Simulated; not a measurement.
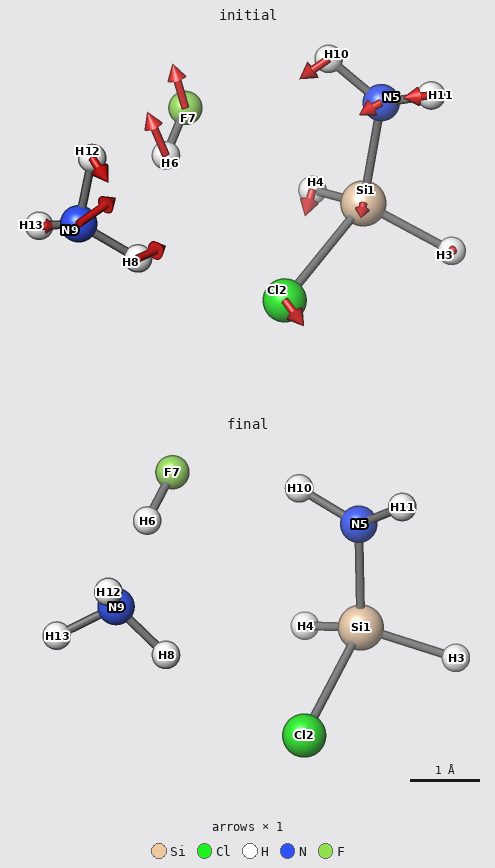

The structure of SiN₂H₈ClF before (top) and after (bottom) a relaxation, at one scale. The red arrows give the displacements, at their true length.

A ball-and-stick model, seen at a tilt.

The run was meant to prepare an end point of a later path (reaction) calculation, from a guessed geometry; whether the relaxed structure still is that end point isn't judged here.

Level of theory: RKS BHLYP-D4/def2-SVP.

The input:
```yaml
crystal:
  periodic: [false, false, false]
  atoms:
    - { symbol: Si, position_ang: [-1.49788, -0.351499, -1.295336] }
    - { symbol: Cl, position_ang: [0.171635, -1.599042, -0.885218] }
    - { symbol: H, position_ang: [-1.990405, -0.85392, -2.592438] }
    - { symbol: H, position_ang: [-2.436651, -0.609528, -0.19919] }
    - { symbol: "N", position_ang: [-1.134676, 1.296706, -1.419431] }
    - { symbol: H, position_ang: [0.262087, 0.108629, 1.248854] }
    - { symbol: F, position_ang: [-0.442779, 0.678274, 1.299039] }
    - { symbol: H, position_ang: [2.068752, -0.99856, 0.835532] }
    - { symbol: "N", position_ang: [2.410374, -0.617135, 1.710596] }
    - { symbol: H, position_ang: [-0.878773, 1.814613, -0.595256] }
    - { symbol: H, position_ang: [-0.770458, 1.693357, -2.268981] }
    - { symbol: H, position_ang: [2.390236, 0.390959, 1.683476] }
    - { symbol: H, position_ang: [1.848437, -0.952852, 2.478252] }
basis:
  gaussian: { orbitals: def2-SVP }
hamiltonian:
  xc: { name: BHLYP }
  dispersion: d4
relax:
  f_tol: 0.03
  max_steps: 50
output:
  orbitals: {}
```

Launched with:
```bash
dft run input.yaml --threads 2 --pin off --max-ram 3072MiB --backend cpu --events-out ev --progress --plain --runs-dir out
```

Question: Summarise the run.

Answer: Over 19 accepted moves (22 points after the start) the energy falls by 15.8 kcal/mol. Largest force component: 0.8 eV/Å at the start, 0.021 eV/Å at the end. The line search rejected the trial steps at points 8, 12, 15 of the run, counted from 0. The largest move after the best rigid fit is that of N9, 0.87 Å. By element the largest moves are N 0.87 Å, H 0.72 Å, F 0.70 Å, Cl 0.50 Å, Si 0.24 Å. Near-neighbour distances that change, for instance: H6–F7 0.908 → 0.962 Å, N5–H10 1.006 → 1.014 Å, Si1–N5 1.692 → 1.687 Å, Si1–Cl2 2.124 → 2.120 Å. Bond angles that change, for instance: H8–N9–H13 110.1° → 107.3°, H8–N9–H12 110.2° → 107.5°.

Timing: the BHLYP-D4/def2-SVP relaxation behind this (13 atoms in its input) took 50 s of wall time on 2 threads of Intel Xeon 6975P-C (Granite Rapids), with a peak memory of 0.3 GiB. The host was shared, so the time is rough. The program was a development build.
